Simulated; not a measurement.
# SiMo$_{3}$: what the fields show

Input file:

```
crystal:
  lattice:
    - [4.9063915517, 0.0, 0.0]
    - [0.0, 4.9063915517, 0.0]
    - [0.0, 0.0, 4.9063915517]
  atoms:
    - { symbol: Si, position: [0.5, 0.5, 0.5] }
    - { symbol: Si, position: [0.0, 0.0, 0.0] }
    - { symbol: Mo, position: [0.0, 0.5, 0.75] }
    - { symbol: Mo, position: [0.0, 0.5, 0.25] }
    - { symbol: Mo, position: [0.5, 0.25, 0.0] }
    - { symbol: Mo, position: [0.5, 0.75, 0.0] }
    - { symbol: Mo, position: [0.25, 0.0, 0.5] }
    - { symbol: Mo, position: [0.75, 0.0, 0.5] }
basis:
  ecutwfc: 500
kpoints:
  mp_grid: { grid: [6, 6, 6] }
  band_path:
    path:
      - [[0.0, 0.0, 0.0], [0.0, 0.5, 0.0], [0.5, 0.5, 0.0], [0.0, 0.0, 0.0], [0.5, 0.5, 0.5], [0.0, 0.5, 0.0]]
      - [[0.5, 0.5, 0.5], [0.5, 0.5, 0.0]]
    npoints: 14
hamiltonian:
  xc: r2scan
scf:
  occupations: { method: gaussian, width: 0.1 }
  n_extra_bands: 20
output:
  forces: true
  stress: true
  eigenvalues: true
  populations: true
  dos: { projected: true, de: 0.02, nscf_kmesh: { grid: [8, 8, 8] } }
  bader: true
  write_density: true
  write_potential: true
  elf: true
  volumetric_format: npy
```

Launched as:

```sh
dft run input.yaml --threads 1 --pin off --max-ram 2560MiB --backend cpu --events-out ev --progress --plain --runs-dir out
```

Below, planes, directions and counts refer to the conventional cell (a = 4.91 Å, b = 4.91 Å, c = 4.91 Å, α = 90.00°, β = 90.00°, γ = 90.00°).

Space group Pm-3n; a generated structure, not necessarily the stable one; computed pressure about −3 GPa in this cell; computed without spin polarisation.

Method: DFT r2SCAN, scalar-relativistic, plane waves, PAW.

Core electrons are frozen (PAW), and the valence fields are smoothed inside the atomic spheres.

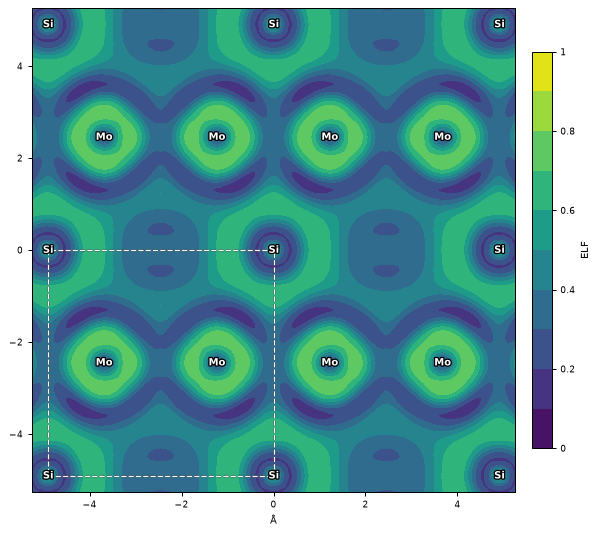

Figure 1. Electron localisation function on the (100) plane of the conventional cell.

Interpret the plot.

The section cuts through Si and Mo sites. Mo–Mo (2.45 Å): the ELF is about 0.30 at the midpoint. Si–Mo (2.74 Å): the ELF peaks at about 0.65 in the valence shell of Si, 0.9 Å from its nucleus, and is about 0.30 at the midpoint. The features right at Mo lie inside the PAW spheres, where the map follows smoothed inner orbitals and isn't to be read closely.

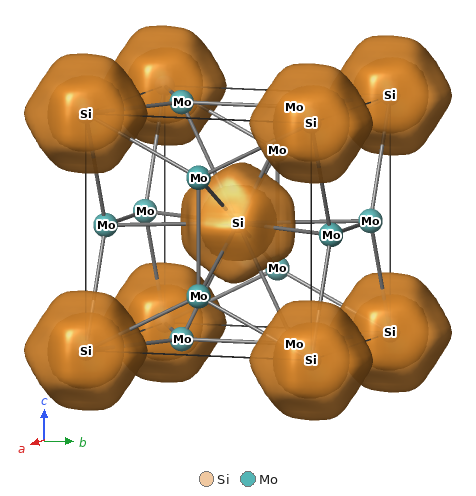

Figure 2. Isosurface of the electron localisation function at 0.6 (orange), seen slightly off an axis. Core shells and regions of very low density are left out. Sticks mark near contacts.

What do the ELF domains correspond to?

At this value the surface marks out two regions wrapped around Si (the valence shell of each), counted in one cell of 8 atoms. Regions shared between cells count once.

How much charge does the calculation move between the atoms?

Electrons move from Mo towards Si. Bader charges: Si −0.63 and Mo +0.21 e.

Metal or insulator at this level of theory?

It is metallic or semimetallic at this level of theory: no gap opens.

Time and hardware: the r2SCAN single point behind this (8 atoms in its input) took 2.1 min (wall time) on one thread of Intel Xeon at 2.7 GHz, with a peak memory of 0.82 GiB. The host was shared, and the program was a development build.
